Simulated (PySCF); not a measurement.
**C₄H₅F₃O: runs on many settings**

Aim: see how C₄H₅F₃O (`CO/C(F)=C\C(F)F`) answers to the choice of functional, basis, grid and SCF options.

The runs use PySCF 2.14.0, with density-fitted response routines of our own; the level of theory stands in each step. All values are computed, except where a source is named. Atoms are numbered from 0 throughout.

1 further run of the same task is left out (it didn't finish). Runs told in other sessions of the task aren't counted.

## Step 1: The molecule as given

13 atoms, charge 0, multiplicity 1; geometry from: GFN2-xTB.

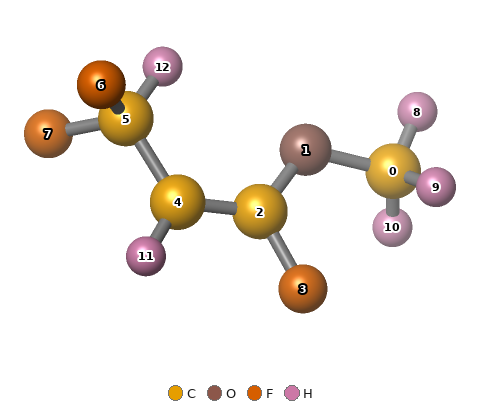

As it starts; carbon amber, oxygen brown, fluorine orange, hydrogen pink, atoms numbered.

## Step 2: Shielding tensors: PBE0/pcSseg-1

The job: settings as JSON, then the geometry in Å.

```
{"job": {"kind": "nmr", "xc": "PBE0", "basis": "pcSseg-1"}, "charge": 0, "multiplicity": 1}
C     -2.256119     0.353246     0.346949
O     -0.843891     0.456380     0.217694
C     -0.171204    -0.623834    -0.159071
F     -0.924939    -1.713055    -0.380666
C      1.146718    -0.694936    -0.323951
C      2.044583     0.469755    -0.094536
F      2.748911     0.773387    -1.217535
F      2.980562     0.186778     0.850571
H     -2.589390     1.339069     0.661082
H     -2.718971     0.088999    -0.606637
H     -2.527697    -0.389900     1.100142
H      1.602076    -1.618985    -0.633969
H      1.504973     1.373582     0.222199
```

Method: GIAO PBE0/pcSseg-1 NMR shielding, non-relativistic, gas phase.

On the command line:

```
$ OMP_NUM_THREADS=1 python probes_run.py task.json out
```

One launch serves the whole session: the jobs run in the order shown.

What it wrote:

```text
coarse grid: 11792 points
cycle   1  E = -529.3397413335  dE =  1.246e+00  |g| = 9.103e-01  |ddm| = 3.136e+00
cycle   2  E = -529.2145747897  dE =  1.252e-01  |g| = 1.286e+00  |ddm| = 1.202e+00
cycle   3  E = -529.4799081036  dE = -2.653e-01  |g| = 7.107e-02  |ddm| = 7.455e-01
cycle   4  E = -529.4807469734  dE = -8.389e-04  |g| = 3.154e-02  |ddm| = 8.254e-02
cycle   5  E = -529.4809488014  dE = -2.018e-04  |g| = 8.404e-03  |ddm| = 3.233e-02
cycle   6  E = -529.4809588790  dE = -1.008e-05  |g| = 4.044e-03  |ddm| = 6.910e-03
cycle   7  E = -529.4809619945  dE = -3.116e-06  |g| = 4.850e-04  |ddm| = 2.902e-03
final grid: 117712 points
cycle   8  E = -529.5579863697  dE = -3.929e-05  |g| = 1.103e-02  |ddm| = 2.374e-02
cycle   9  E = -529.5579607412  dE =  2.563e-05  |g| = 1.650e-02  |ddm| = 1.521e-02
cycle  10  E = -529.5580082629  dE = -4.752e-05  |g| = 1.547e-03  |ddm| = 9.743e-03
cycle  11  E = -529.5580088094  dE = -5.465e-07  |g| = 3.563e-04  |ddm| = 1.418e-03
cycle  12  E = -529.5580088327  dE = -2.328e-08  |g| = 1.422e-04  |ddm| = 3.505e-04
cycle  13  E = -529.5580088365  dE = -3.857e-09  |g| = 2.354e-05  |ddm| = 1.020e-04
cycle  14  E = -529.5580088367  dE = -1.182e-10  |g| = 7.024e-06  |ddm| = 2.131e-05
converged SCF energy = -529.5580088367

GIAO shielding tensors (ppm)
atom      isotropic    diamagn.    paramagn.     s11        s22        s33       span
  0 C      131.515     243.219    -111.703    102.657    110.503    181.386     78.729
  1 O      234.742     399.802    -165.060    156.323    255.475    292.429    136.106
  2 C       15.255     254.412    -239.156    -73.983     58.807     60.942    134.925
  3 F      265.493     476.318    -210.826    202.827    287.499    306.153    103.326
  4 C      104.797     256.214    -151.417     45.053    122.269    147.070    102.017
  5 C       68.367     243.965    -175.598     45.194     68.197     91.710     46.516
  6 F      297.336     469.636    -172.300    181.496    333.131    377.381    195.885
  7 F      297.402     469.636    -172.234    181.659    333.198    377.350    195.691
  8 H       27.745      28.082      -0.336     23.928     25.851     33.457      9.529
  9 H       27.708      28.265      -0.557     23.945     25.503     33.676      9.730
 10 H       27.710      28.276      -0.566     23.949     25.506     33.674      9.726
 11 H       27.079      30.022      -2.943     24.346     27.538     29.353      5.007
 12 H       25.007      29.538      -4.531     22.614     24.721     27.686      5.072
```

Wall time 17 s (1 thread of Arm Neoverse V1, shared host); peak memory 0.71 GiB.

Shifts follow as δ = σ(reference) − σ, with reference shieldings (ppm) from runs at the same level and on the same kind of geometry: ¹H TMS 31.72, ¹³C TMS 186.9, ¹⁹F CFCl3 170.9, ¹⁷O H2O 336.1. The references are single molecules in the gas phase, so shifts against H2O, NH3, PH3, H3PO4 or CFCl3 are not on the usual liquid scales and can be off by tens of ppm. Atoms listed in one row are averaged.

```csv
atoms,environment,σ (ppm),δ (ppm),δ scaled to CDCl3
C2,alkene carbon bearing oxygen bonded to F,15.3,171.7,165.6
C5,allylic sp3 CH bonded to 2 F,68.4,118.6,113.8
C4,β carbon of an enol-ether or enamine type C=C,104.8,82.1,78.2
C0,methyl carbon bonded to O,131.5,55.4,52.2
H12,hydrogen on an allylic sp3 CH bonded to 2 F,25.01,6.71,6.43
H11,hydrogen on a β carbon of an enol-ether or enamine type C=C,27.08,4.64,4.48
"H8, H9, H10",hydrogen on a methyl carbon bonded to O,27.72,4.00,3.87
O1,ether oxygen,234.7,101.3,–
F3,vinylic fluorine,265.5,-94.5,–
"F6, F7",fluorine of a CF2 group,297.4,-126.4,–
```

The scaled column applies a straight-line fit of computed shieldings to shifts measured in CDCl3; 19F shifts take a fit of their own (root-mean-square error 0.16 ppm for H, 1.9 ppm for C).

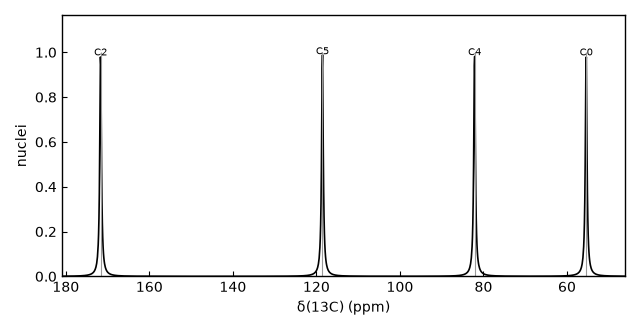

¹³C lines at the computed shifts, without couplings. Lines are broadened to a width of 0.47 ppm (Lorentzian).

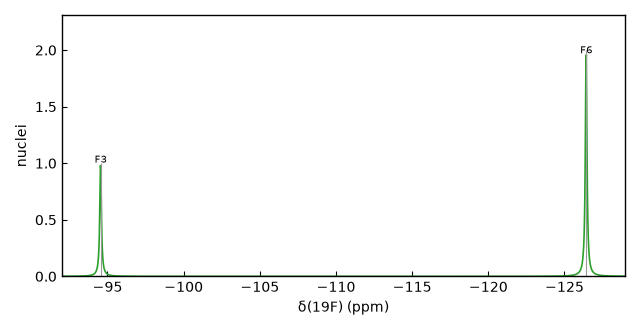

¹⁹F lines at the computed shifts, without couplings. Lines are broadened to a width of 0.13 ppm (Lorentzian).

The run also stored atomic charges by several schemes (e):

```csv
atoms,Mulliken,IAO,Hirshfeld,ESP fit
C0,-0.04,-0.21,-0.03,-0.31
O1,-0.47,-0.32,-0.09,-0.18
C2,0.53,0.48,0.17,0.56
F3,-0.27,-0.26,-0.06,-0.19
C4,-0.32,-0.32,-0.14,-0.78
C5,0.56,0.44,0.14,0.66
"F6, F7",-0.31,-0.31,-0.12,-0.26
```

Mulliken charges:

C0 -0.04; O1 -0.47; C2 0.53; F3 -0.27; C4 -0.32; C5 0.56; F6 -0.31; F7 -0.31; H8 0.14; H9 0.12; H10 0.12; H11 0.14; H12 0.10

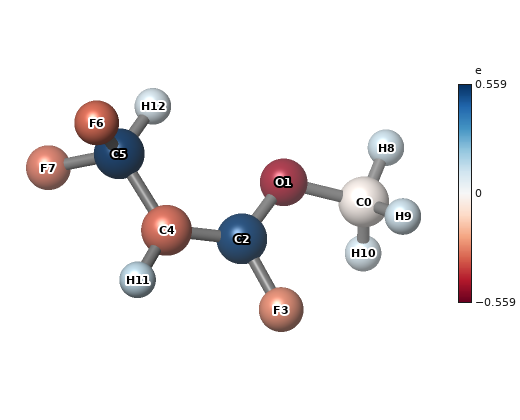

Mulliken charges, as colours on the atoms.

Mayer bond orders: C0–O1 0.86, O1–C2 1.09, C2–F3 0.93, C2–C4 1.72, C4–C5 1.04, C5–F6 0.94, C5–F7 0.94.

## Step 3: Ultraviolet spectrum: PBE0/def2-SVPD

The job, as its differences from that of step 2:

```diff
@@ -1,2 +1,2 @@
-{"job": {"kind": "nmr", "xc": "PBE0", "basis": "pcSseg-1"}, "charge": 0, "multiplicity": 1}
+{"job": {"kind": "uv", "xc": "PBE0", "basis": "def2-SVPD", "nstates": 6, "ntriplets": 2}, "charge": 0, "multiplicity": 1}
 C     -2.256119     0.353246     0.346949
```

With the program's defaults for keys left out, this is: TDDFT PBE0/def2-SVPD, vertical, gas phase, core orbitals frozen in the response.

What it wrote:

```text
coarse grid: 11792 points
cycle   1  E = -529.0331745707  dE =  1.184e+00  |g| = 8.486e-01  |ddm| = 4.892e+00
cycle   2  E = -528.9133178541  dE =  1.199e-01  |g| = 1.202e+00  |ddm| = 2.219e+00
cycle   3  E = -529.1635155332  dE = -2.502e-01  |g| = 7.629e-02  |ddm| = 1.291e+00
cycle   4  E = -529.1645227686  dE = -1.007e-03  |g| = 3.219e-02  |ddm| = 1.745e-01
cycle   5  E = -529.1647355071  dE = -2.127e-04  |g| = 9.264e-03  |ddm| = 5.688e-02
cycle   6  E = -529.1647490483  dE = -1.354e-05  |g| = 4.291e-03  |ddm| = 1.331e-02
cycle   7  E = -529.1647529842  dE = -3.936e-06  |g| = 4.425e-04  |ddm| = 5.353e-03
final grid: 117712 points
cycle   8  E = -529.2421469864  dE = -3.343e-05  |g| = 1.034e-02  |ddm| = 1.099e-01
cycle   9  E = -529.2421237306  dE =  2.326e-05  |g| = 1.540e-02  |ddm| = 2.524e-02
cycle  10  E = -529.2421672665  dE = -4.354e-05  |g| = 1.475e-03  |ddm| = 1.429e-02
cycle  11  E = -529.2421677855  dE = -5.190e-07  |g| = 3.221e-04  |ddm| = 2.251e-03
cycle  12  E = -529.2421678055  dE = -1.994e-08  |g| = 1.288e-04  |ddm| = 5.070e-04
cycle  13  E = -529.2421678088  dE = -3.314e-09  |g| = 2.080e-05  |ddm| = 1.585e-04
cycle  14  E = -529.2421678089  dE = -9.027e-11  |g| = 7.362e-06  |ddm| = 3.927e-05
converged SCF energy = -529.2421678089

Static polarisability (au): isotropic 58.252, principal 45.136 51.658 77.963

Singlet excitations
state   eV       nm        f      main configurations
  1   6.5168    190.3   0.01936   H->L+1 0.96
  2   6.9474    178.5   0.45464   H->L 0.94
  3   7.2202    171.7   0.00145   H->L+2 0.90
  4   7.6047    163.0   0.00538   H->L+3 0.94
  5   8.0691    153.7   0.00199   H->L+6 0.64, H->L+4 0.20
  6   8.1778    151.6   0.01074   H->L+4 0.76, H->L+6 0.21

Triplet excitations (Tamm-Dancoff, eV): 4.3924 6.3838
```

Wall time 29 s (1 thread of Arm Neoverse V1, shared host); peak memory 0.77 GiB.

Frontier orbitals and where they lie:

```csv
orbital,eV,atoms
HOMO−3,-11.01,"O1 44 %, C0 22 %, H8 10 %"
HOMO−2,-10.71,"O1 34 %, C0 19 %, C2 12 %"
HOMO−1,-9.74,"F6 24 %, F7 24 %, C5 20 %"
HOMO,-7.33,"C4 38 %, O1 20 %, C2 20 %"
LUMO,0.10,"C2 34 %, C4 21 %, O1 11 %"
LUMO+1,0.33,"C0 29 %, C2 17 %, O1 10 %"
LUMO+2,1.07,"O1 14 %, C0 12 %, H9 11 %"
```

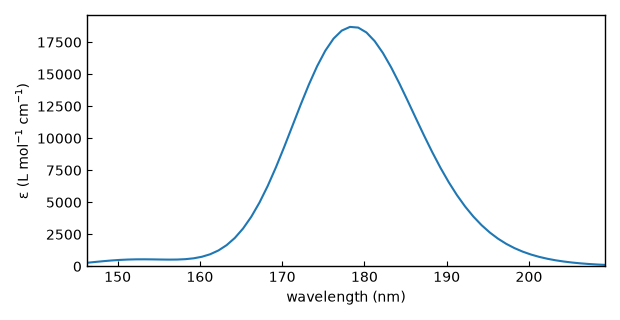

Absorption spectrum: each of the 6 states is a Gaussian band of 0.4 eV half-width at 1/e. Beyond the last state computed it falls off for lack of states.

Ground-state properties from the same run:

```csv
property,computed
dipole moment (D),4.23
polarisability (Å³),8.63
HOMO–LUMO gap (eV),7.44
−ε(HOMO) (eV),7.33
```

## Step 4: Shielding tensors: PBE0/pcSseg-1

The job, as its differences from that of step 3:

```diff
@@ -1,2 +1,2 @@
-{"job": {"kind": "uv", "xc": "PBE0", "basis": "def2-SVPD", "nstates": 6, "ntriplets": 2}, "charge": 0, "multiplicity": 1}
+{"job": {"kind": "nmr", "xc": "PBE0", "basis": "pcSseg-1", "pop": true, "scf": {"aux": "def2-qzvpp-jkfit"}}, "charge": 0, "multiplicity": 1}
 C     -2.256119     0.353246     0.346949
```

Level: GIAO PBE0/pcSseg-1 NMR shielding, non-relativistic, gas phase.

What it wrote:

```text
final grid: 117712 points
cycle   1  E = -529.4153532324  dE =  1.251e+00  |g| = 9.161e-01  |ddm| = 3.133e+00
cycle   2  E = -529.2883266264  dE =  1.270e-01  |g| = 1.296e+00  |ddm| = 1.212e+00
cycle   3  E = -529.5570276570  dE = -2.687e-01  |g| = 7.104e-02  |ddm| = 7.521e-01
cycle   4  E = -529.5578638514  dE = -8.362e-04  |g| = 3.083e-02  |ddm| = 8.114e-02
cycle   5  E = -529.5580580241  dE = -1.942e-04  |g| = 7.258e-03  |ddm| = 3.099e-02
cycle   6  E = -529.5580653974  dE = -7.373e-06  |g| = 3.511e-03  |ddm| = 5.489e-03
cycle   7  E = -529.5580674988  dE = -2.101e-06  |g| = 5.109e-04  |ddm| = 2.352e-03
cycle   8  E = -529.5580675527  dE = -5.390e-08  |g| = 2.264e-04  |ddm| = 5.760e-04
cycle   9  E = -529.5580675630  dE = -1.026e-08  |g| = 7.661e-05  |ddm| = 2.215e-04
cycle  10  E = -529.5580675642  dE = -1.212e-09  |g| = 2.119e-05  |ddm| = 6.706e-05
cycle  11  E = -529.5580675643  dE = -9.265e-11  |g| = 7.370e-06  |ddm| = 1.736e-05
converged SCF energy = -529.5580675643

GIAO shielding tensors (ppm)
atom      isotropic    diamagn.    paramagn.     s11        s22        s33       span
  0 C      131.514     243.219    -111.705    102.655    110.502    181.385     78.730
  1 O      234.741     399.802    -165.061    156.323    255.473    292.428    136.105
  2 C       15.255     254.411    -239.156    -73.984     58.806     60.942    134.926
  3 F      265.493     476.318    -210.825    202.827    287.499    306.153    103.326
  4 C      104.798     256.213    -151.416     45.054    122.270    147.070    102.016
  5 C       68.366     243.964    -175.598     45.193     68.197     91.709     46.516
  6 F      297.336     469.635    -172.300    181.495    333.131    377.381    195.886
  7 F      297.402     469.636    -172.234    181.658    333.197    377.350    195.693
  8 H       27.745      28.082      -0.336     23.928     25.851     33.457      9.529
  9 H       27.708      28.265      -0.557     23.945     25.503     33.676      9.730
 10 H       27.710      28.275      -0.566     23.949     25.506     33.674      9.725
 11 H       27.079      30.022      -2.943     24.346     27.538     29.353      5.007
 12 H       25.007      29.538      -4.531     22.614     24.721     27.686      5.072
```

It took 16 s on 1 thread of Arm Neoverse V1, shared host; peak memory 0.65 GiB.

This run: δ C2 171.7, C5 118.6, C4 82.1, C0 55.4, H12 6.71, H11 4.64 ppm.

(Part 1 of 2 ends here.)
